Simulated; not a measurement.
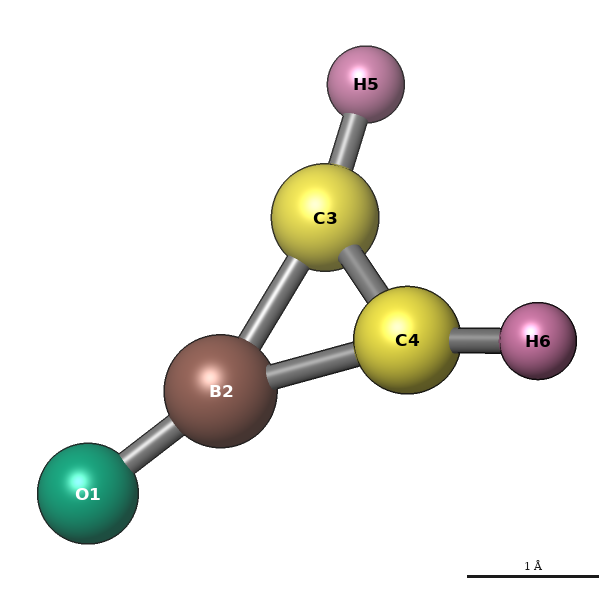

Numbered structure. Charge −1, singlet. Computed geometry: PBE-D4/def2-SVPD optimisation. No frequency run is at hand to confirm it as a minimum.

Estimate the angles O1–B2–C3, C3–B2–C4, B2–C3–C4, B2–C3–H5, C4–C3–H5.

```json
{"angle": "O1–B2–C3", "degrees": "154.3"}
{"angle": "C3–B2–C4", "degrees": "51.5"}
{"angle": "B2–C3–C4", "degrees": "64.3"}
{"angle": "B2–C3–H5", "degrees": "163.9"}
{"angle": "C4–C3–H5", "degrees": "131.8"}
```

Cost: the calculation behind this (6 atoms in its input) took 5.5 s (wall time) on 2 threads of Arm Neoverse V2. The host was shared, so the time is rough. The program was a development build.
